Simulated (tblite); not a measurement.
```xyz
20
charge 0, multiplicity 1
C    -3.0147   -0.5614   -0.6341
C    -2.3249    0.3729    0.3618
C    -0.8592    0.4822    0.0554
C     0.0548   -0.4214    0.5697
C     1.3976   -0.2801    0.2185
C     2.5390   -1.0487    0.5933
C     3.6768   -0.5853    0.0344
S     3.4505    0.8036   -0.9738
C     1.7418    0.7802   -0.6454
C     0.7506    1.6339   -1.1079
N    -0.5068    1.4801   -0.7616
H    -2.5883   -1.5611   -0.5818
H    -2.8898   -0.1851   -1.6463
H    -4.0781   -0.6260   -0.4159
H    -2.7697    1.3655    0.2892
H    -2.4628   -0.0073    1.3757
H    -0.2588   -1.2155    1.2307
H     2.4926   -1.9011    1.2473
H     4.6703   -0.9752    0.1468
H     0.9739    2.4605   -1.7686
```

What structure does this define?

It has 20 atoms: 9 carbon, 9 hydrogen, 1 nitrogen and 1 sulfur (C₉H₉NS). As SMILES it reads `CCc1cc2ccsc2cn1`. Independent rings (smallest set): 1 of 5 members, 1 of 6 members, 2 of them aromatic. This geometry has C1 symmetry. Coordination: 2 C tetrahedral; 7 C trigonal planar; 1 S bent; 1 N bent.

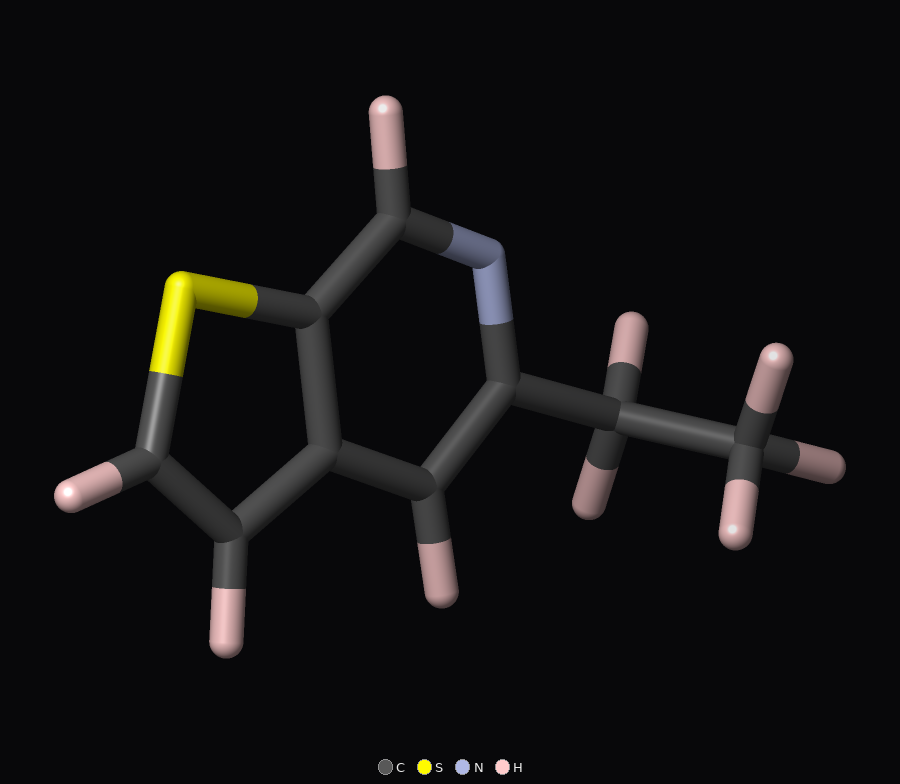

(Drawn from a calculation with tblite.)

The GFN2-xTB harmonic vibrations run behind this (20 atoms in its input) took 0.73 s of wall time on 2 threads of Intel Xeon 6975P-C, with a peak memory of 0.18 GiB. The host was shared, so the time is rough.
